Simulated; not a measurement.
# Formation energy of Zn_C in C

Zn on a C site (Zn_C) in C (Fd3̄m), in a supercell of 128 atoms. The total energies were computed with PBEsol. Formation energies are given with chemical potentials of the pure elements. Each straight piece belongs to one charge state, whose charge is the slope; dots mark the transition levels.

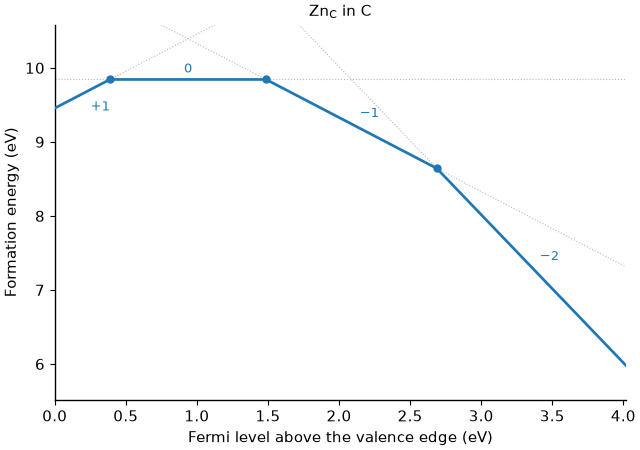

## Questions

1. Which charge state is the lowest with the Fermi level 3.2 eV above the valence edge, and what does the defect cost there?
2. Where is the level ε(+1/0)?
3. Does it act as a donor or an acceptor when the Fermi level is in the middle of the gap?

## Answers

1. −2, at 7.62 eV.
2. 0.39 eV above the valence edge, which is 3.63 eV below the conduction edge.
3. As an acceptor: it is negatively charged.

Charge states from +1 to −2 were run. The corrections for finite cell size reach 1.19 eV. PBEsol gives a gap of 4.02 eV, probably less than the measured one, and it can misplace deep levels by an eV or more. Zn is taken from the pure element. If one of its compounds is more stable under these conditions, the defect costs more, by the same amount in every charge state.

Wall times in the study that this comes from, which may hold more runs than are used here, all on 4 threads of Arm Neoverse V1, shared host:

| run | level | formula | atoms | charge | k-mesh | cutoff | runs | wall time |
| --- | --- | --- | --- | --- | --- | --- | --- | --- |
| relaxation of atoms | PBEsol | ZnC127 | 128 | -2 | 1×1×1 | 420 eV | 1 | 94 s |
| relaxation of atoms | PBEsol, spin-polarised | ZnC127 | 128 | -1 | 1×1×1 | 420 eV | 1 | 5.9 min |
| relaxation of atoms | PBEsol | ZnC127 | 128 | 0 | 1×1×1 | 420 eV | 1 | 2.8 min |
| relaxation of atoms | PBEsol, spin-polarised | ZnC127 | 128 | 0 | 1×1×1 | 420 eV | 1 | 4.9 min |
| relaxation of atoms | PBEsol, spin-polarised | ZnC127 | 128 | +1 | 1×1×1 | 420 eV | 2 | 3.6 to 6.4 min each |
| relaxation of atoms and bands | PBEsol | C | 2 | 0 | 4×4×4 | 420 eV | 1 | 0.67 s |
| SCF, from a saved state | PBEsol | ZnC127 | 128 | -2 | 2×2×2 | 420 eV | 1 | 87 s |
| SCF, from a saved state | PBEsol | ZnC127 | 128 | 0 | 2×2×2 | 420 eV | 5 | 96 s to 2.3 min each |
| SCF and fields at the nuclei, from a saved state | PBEsol, spin-polarised | ZnC127 | 128 | -1 | 2×2×2 | 420 eV | 1 | 5.2 min |
| SCF and fields at the nuclei, from a saved state | PBEsol, spin-polarised | ZnC127 | 128 | 0 | 2×2×2 | 420 eV | 1 | 5.1 min |
| SCF and fields at the nuclei, from a saved state | PBEsol, spin-polarised | ZnC127 | 128 | +1 | 2×2×2 | 420 eV | 2 | 4.7 to 5.6 min each |
| SCF and bands | PBEsol | C | 2 | 0 | 8×8×8 | 420 eV | 1 | 0.7 s |
| place-levels (post-processing) | PBEsol | ZnC127 | 128 | 0 | – | – | 1 | 1.1 s |

Each time is that of one step. Some steps read the files of earlier runs, which need not all be listed here.
